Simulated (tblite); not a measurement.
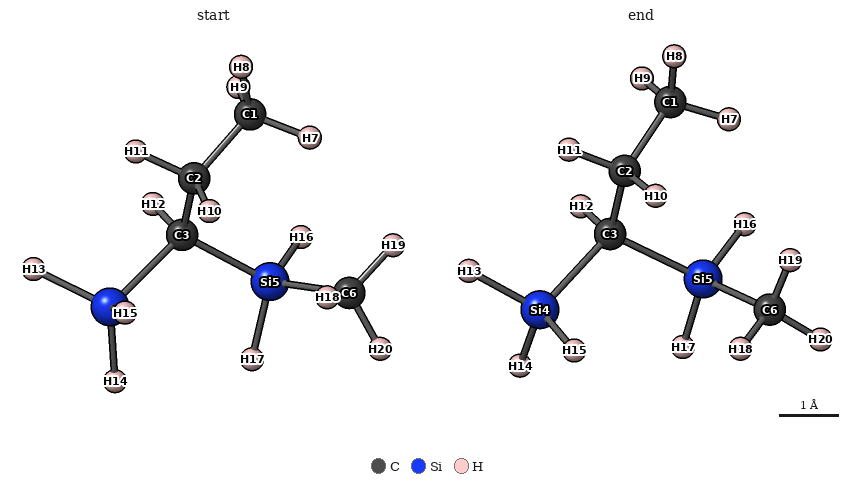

The structure of C4H14Si2 before (left) and after (right) a relaxation, at one scale.

Style: ball-and-stick. Shown at a tilt.

Theory: GFN2-xTB geometry optimisation, gas phase in tblite 0.8.0. 

Q: Describe what moved and what it gained.

A: The energy falls by 54.1 kJ/mol in 115 geometry steps. The largest move after the best rigid fit is that of H19, 1.08 Å. By element the largest moves are H 1.08 Å, C 0.38 Å, Si 0.12 Å. Near-neighbour distances that change, for instance: C3–Si5 1.837 → 1.911 Å, Si5–C6 1.837 → 1.897 Å, C1–H8 1.138 → 1.089 Å, C2–C3 1.496 → 1.532 Å. Among the angles between lasting bonds that change: C2–C3–Si4 105.0° → 110.1°, H7–C1–H9 113.3° → 108.3°, C3–Si5–C6 115.1° → 110.4°. Among other motions, groups turn about Si5–C6 by about 30°, C3–Si4 by about 30°.

Cost: the GFN2-xTB geometry optimisation behind this (20 atoms in its input) took 1.4 s on one thread of Arm Neoverse N1, with a peak memory of 0.18 GiB. The host was shared with other jobs, which can slow a run.
